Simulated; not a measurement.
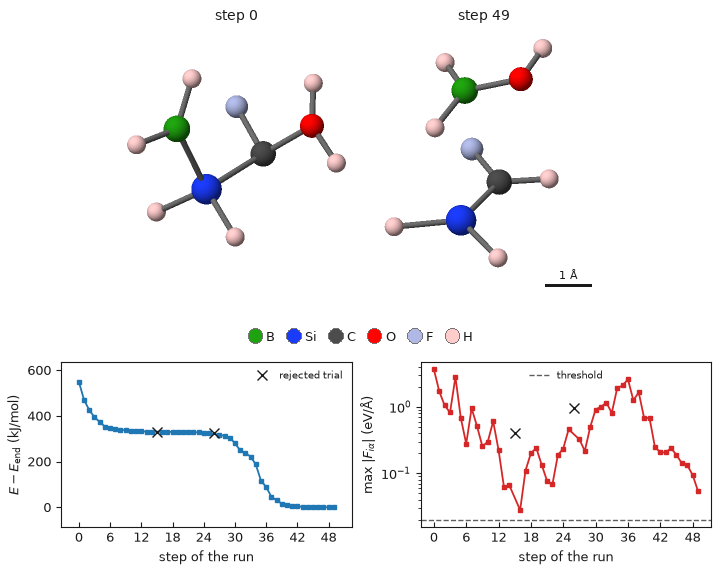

First and last geometry of a relaxation of CH6BFOSi, with the history of the run. Style: ball-and-stick. Shown at a tilt.

The run was meant to prepare an end point of a later path (hydrogen shift) calculation, from a guessed geometry; whether the relaxed structure still is that end point isn't judged here.

Computed with an electronic-structure code, RKS BLYP/def2-SVP. (no spin polarisation; force threshold 0.02 eV/Å; at most 50 steps)

### Did the run converge, and what did it change?

The relaxation stopped without meeting its thresholds, so the last structure isn't shown to be converged. It used up its limit of 50 steps. The largest move after the best rigid fit is that of an H atom, 2.84 Å. By element the largest moves are H 2.84 Å, O 2.56 Å, F 1.26 Å, B 1.24 Å, C 0.87 Å, Si 0.81 Å. Among the contacts that change: H–O 1.043 → 4.189 Å, C–O 1.438 → 4.164 Å, B–O 3.408 → 1.364 Å, B–Si 1.939 → 3.322 Å. New bonds form, among them: B–O (3.41 → 1.36 Å), C–H (1.95 → 1.11 Å). Bonds break, among them: B–Si (1.94 → 3.32 Å), C–O (1.44 → 4.16 Å), H–O (1.04 → 4.19 Å). Bond angles that change, for instance: Si–C–F 110.0° → 124.5°, C–Si–H 109.7° → 122.0°, C–Si–H 108.4° → 117.2°. Over 47 accepted moves (49 points after the start) the energy falls by 549.0 kJ/mol. Largest force component: 3.7 eV/Å at the start, 0.054 eV/Å at the end. The line search rejected the trial steps at points 15, 26 of the run, counted from 0.

Run time: the BLYP/def2-SVP relaxation behind this (11 atoms in its input) lasted 1.7 min of wall time on 2 threads of Intel Xeon Platinum 8488C (Sapphire Rapids), with a peak memory of 0.22 GiB. The command was `dft run input.yaml --threads 2 --pin off --max-ram 3072MiB --backend cpu --events-out ev --progress --plain --runs-dir out`. The host was shared, so the time is rough. The program was a development build.
